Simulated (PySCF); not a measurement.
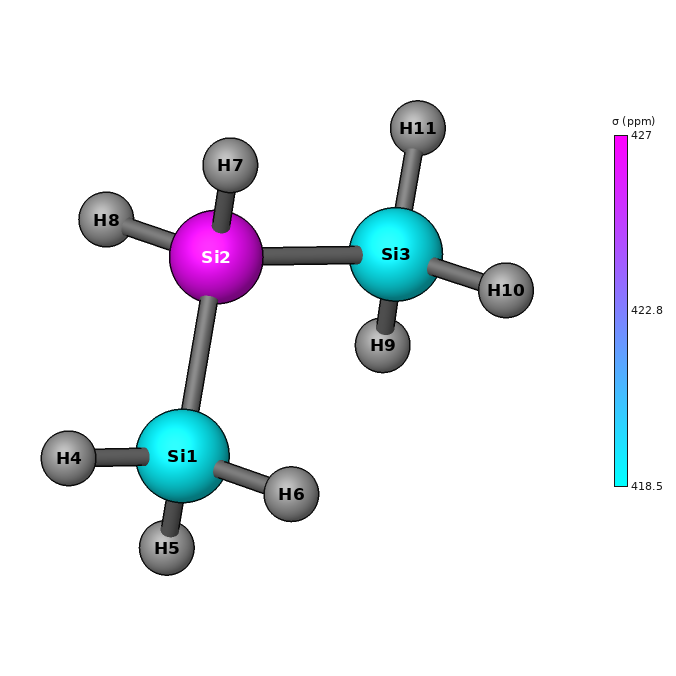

Atoms are coloured by their isotropic NMR shieldings (Si only, the others grey). The geometry was computed by an optimisation with PBE0-D3(BJ)/def2-TZVP. No frequency run is at hand to confirm it as a minimum. Properties computed with GIAO WP04/pcSseg-2 NMR shielding, non-relativistic, IEF-PCM chloroform (PySCF 2.14.0).

Give the isotropic NMR shieldings of the Si atoms atom by atom.

```json
{"atom": "Si1", "σ (ppm)": "418.9"}
{"atom": "Si2", "σ (ppm)": "426.6"}
{"atom": "Si3", "σ (ppm)": "418.9"}
```

Cost: the WP04/pcSseg-2 NMR shielding run behind this (11 atoms in its input) took 22 s (wall time) on one thread of Arm Neoverse V2, with a peak memory of 0.99 GiB. The host was shared with other jobs, which can slow a run.
